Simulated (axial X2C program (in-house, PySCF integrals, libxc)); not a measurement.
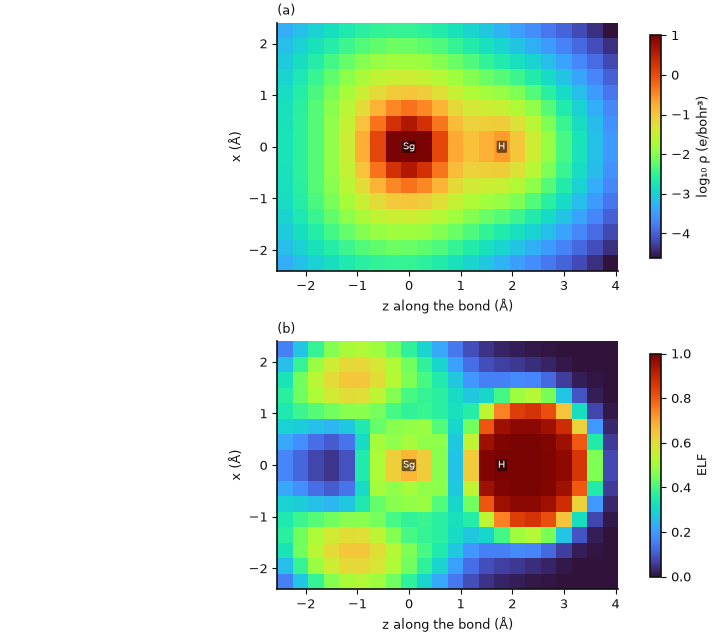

(a) electron density on a logarithmic scale; (b) electron localisation function, in a plane that holds the axis, at 1.80 Å, on points 0.3 Å apart (one half computed, the other mirrored); the structure near the nuclei is finer than these points.

# Relativistic diatomic calculation, with input and output: SgH⁻

- system: SgH⁻, single determinant with Ω = 2.
- method: PBE0, two-component X2C with atomic mean-field Coulomb and Gaunt terms, Sg dyall-acv3z, H dyall-av3z (cores contracted) (axial X2C program (in-house, PySCF integrals, libxc))

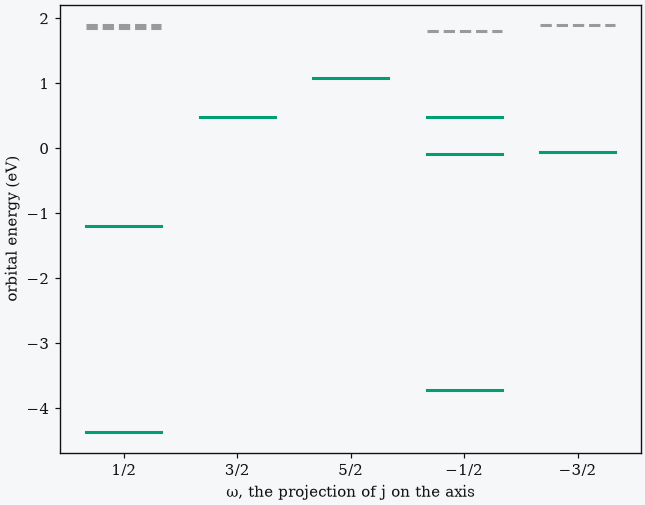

Orbital energies near the frontier at 1.80 Å, filled (solid) and empty (dashed). The highest filled spinor (5/2; 98 % Sg d) lies at 1.08 eV, the lowest empty one (−1/2; 97 % Sg p, 2 % Sg s) at 1.80 eV. A filled level above zero is held only by the finite basis .

Input and output of the run follow.

### The input
```
{"zs": [106, 1], "q": -1, "bas": ["dyall-acv3z", "dyall-av3z"], "levels": ["PBE0", "HF", "r2SCAN"], "cc": true, "r0": 1.75, "thr": -1.0, "nmax": 90, "npts": 10, "nst": 2, "ntry": 6}
```

The line is the task of a batch: nuclear charges, charge, bases, the levels to run, a first guess of the distance and further settings. This report covers PBE0 with spin-orbit coupling. The log is that of the reference distance 1.799 Å, started from orbitals converged before.

The run was one of a batch that the task file lists, launched with:
```bash
python <driver script> task.json out
```

### Output
```
two-component X2C + atomic mean field  PBE0
basis functions 257  fitting functions 1120  grid points 5066
iter        total energy     max residual
   1     -40667.429529299     1.30e-05
   2     -40667.429529309     8.24e-06
   3     -40667.429529318     1.31e-05
converged
one-electron -54890.39360526  Coulomb 14886.39165529  exact exchange -157.73276569  xc functional -485.90385476  nuclear repulsion 31.17998019  atomic mean-field constant -50.97093908
```

### What the run reported

| quantity | value |
| --- | --- |
| outcome | not converged in a step after the SCF shown |
| hardware | 1 thread of Arm Neoverse V2, 24 GiB of memory available, shared host |
| wall time | 9 s |
| peak memory | 0.56 GiB |

### What went wrong

The SCF whose log is shown converged, but a later step did not. The run therefore gave no full result.
